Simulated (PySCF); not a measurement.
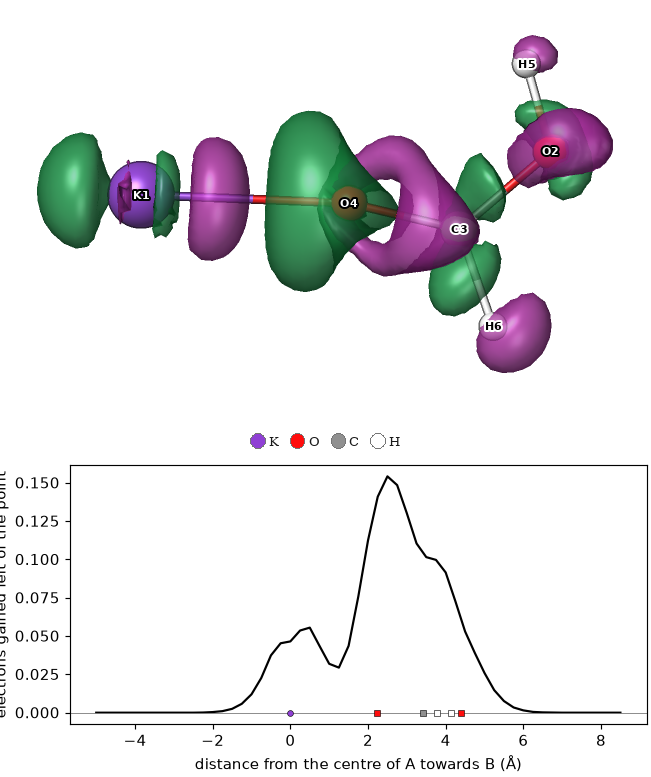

CH$_{2}$KO$_{2}$, charge +1, SMILES `[K+].OC=O`. Density of the complex less the densities of the two fragments at the same geometry, ±0.015 e/Å³ (green: gain, purple: loss). Fragment A: K(+1) (atom 1); fragment B: H2CO2. Below: the charge-displacement curve along the line of centres (A on the left).

Method: r2SCAN/def2-TZVP; geometry: GFN2-xTB; program: PySCF. GFN2-xTB bond lengths at metals and heavier atoms can be off by up to 0.1 Å and shapes distorted, which carries into these values.

Input

```python
import numpy as np
from pyscf import gto, scf, dft
from pyscf.scf import atom_ks, atom_hf
from scipy.linalg import block_diag
from pyscf.dispersion import dftd3

def solve(mol, dm0=None, hcore=None):
    mf = (dft.UKS if mol.spin else dft.RKS)(mol, xc='r2scan')
    mf.grids.level = 3
    mf = mf.density_fit(auxbasis='def2-universal-jkfit')
    mf.conv_tol, mf.max_cycle = 1e-8, 80
    if hcore is not None:
        mf.get_hcore = lambda *args: hcore
    mf.kernel(dm0)
    if not mf.converged:
        mf = mf.newton().run(mf.mo_coeff, mf.mo_occ, max_cycle=30)
    assert mf.converged, 'SCF not converged'
    return mf

mol = gto.M(atom='''
K     -1.89052    -0.06824     0.00000
O      2.51778    -0.33168     0.00000
C      1.50032     0.45650     0.00000
O      0.33334     0.12264     0.00000
H      2.29737    -1.28295     0.00000
H      1.81157     1.51278     0.00000
''', basis='def2-tzvp', charge=1, spin=0, verbose=4)
mol_a = gto.M(atom='''
K     -1.89052    -0.06824     0.00000
ghost-O      2.51778    -0.33168     0.00000
ghost-C      1.50032     0.45650     0.00000
ghost-O      0.33334     0.12264     0.00000
ghost-H      2.29737    -1.28295     0.00000
ghost-H      1.81157     1.51278     0.00000
''', basis='def2-tzvp', charge=1, spin=0, verbose=4)
mol_b = gto.M(atom='''
ghost-K     -1.89052    -0.06824     0.00000
O      2.51778    -0.33168     0.00000
C      1.50032     0.45650     0.00000
O      0.33334     0.12264     0.00000
H      2.29737    -1.28295     0.00000
H      1.81157     1.51278     0.00000
''', basis='def2-tzvp', charge=0, spin=0, verbose=4)
ab, a, b = solve(mol), solve(mol_a), solve(mol_b)
e_int = ab.e_tot - a.e_tot - b.e_tot
print('counterpoise-corrected interaction energy / kcal/mol', e_int * 627.5095)
def disp(atoms, charge):
    m = gto.M(atom=atoms, charge=charge, basis='sto-3g', spin=None, unit='Bohr', verbose=0)
    return dftd3.DFTD3Dispersion(m, xc='r2scan', version='d3bj').get_dispersion()['energy']
e_disp = disp(mol._atom, mol.charge) - disp(mol._atom[:1], mol_a.charge) - disp(mol._atom[1:], mol_b.charge)
print('D3(BJ) part / kcal/mol', e_disp * 627.5095)
# spherically averaged free atoms, for the promolecule
atm = atom_ks.get_atm_nrks(mol, xc='r2scan')
pro = block_diag(*[(atm[a[0]][2] * atm[a[0]][3]) @ atm[a[0]][2].T for a in mol._atom])
np.savez('result.npz', e_int=e_int, e_disp=e_disp, dm_a=a.make_rdm1(), dm_b=b.make_rdm1(), c=ab.mo_coeff, occ=ab.mo_occ, eps=ab.mo_energy, pro=pro, d=[f.dip_moment(verbose=0) for f in (ab, a, b)])
```

Run with:

```sh
OMP_NUM_THREADS=1 python input.py
```

The run took 35 s on 1 thread of Intel(R) Xeon(R) Platinum 8559C (Emerald Rapids), with other jobs on the host, peak memory 0.57 GiB.

Partitions, critical points and surface values were worked out afterwards from this run's density.

**Which way does charge flow?**

Hirshfeld charges show 0.037 e passing from B to A. By Hirshfeld charges, electrons gather most on O4 (−0.098 e) and leave O2 most (+0.049 e); 0.22 e is displaced in all.

**What is the interaction energy, and which contacts carry it?**

The counterpoise-corrected interaction energy of the frozen fragments is −15.9 kcal/mol without dispersion correction and −16.1 kcal/mol with D3(BJ). D3 uses neutral-atom coefficients and tends to overbind metal cations. The pair geometry is semi-empirical, not a minimum at this level. Contacts: K1···O4, 2.23 Å, ρ = 0.046 a.u. The pose is a local one from a semi-empirical search, not shown to be the most stable.
